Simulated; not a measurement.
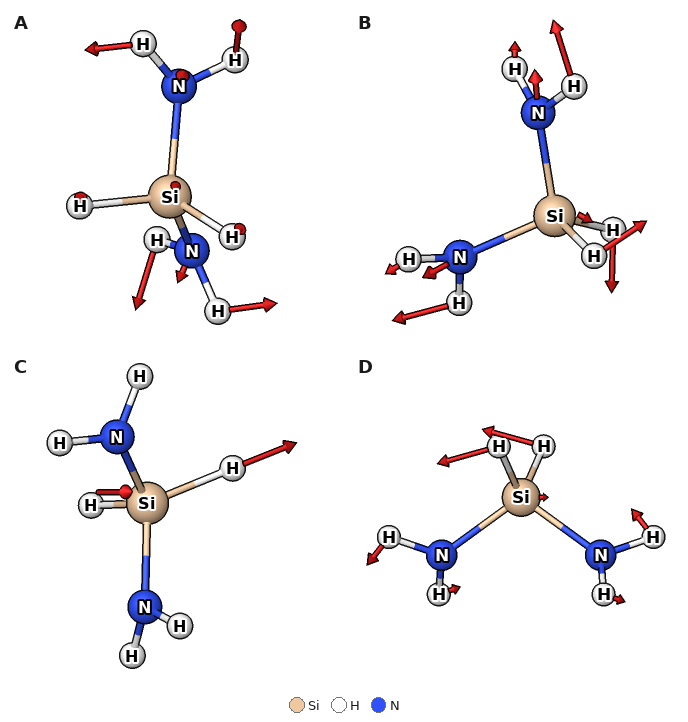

4 normal modes of one molecule or complex, as arrows. Harmonic vibrations computed with RKS PBE0-D4/def2-TZVP at a stationary point of the same level.

Question: Match the panels to the wavenumbers 206 cm⁻¹, 821 cm⁻¹, 981 cm⁻¹, 2172 cm⁻¹.

Answer: A: 206 cm⁻¹
B: 821 cm⁻¹
C: 2172 cm⁻¹, out-of-phase stretching of 2 Si–H bonds
D: 981 cm⁻¹

Run time: the PBE0-D4/def2-TZVP vibrational analysis behind this (9 atoms in its input) needed 23 s of wall time on 8 threads of Arm Neoverse V1. The host was shared, and the program was a development build.
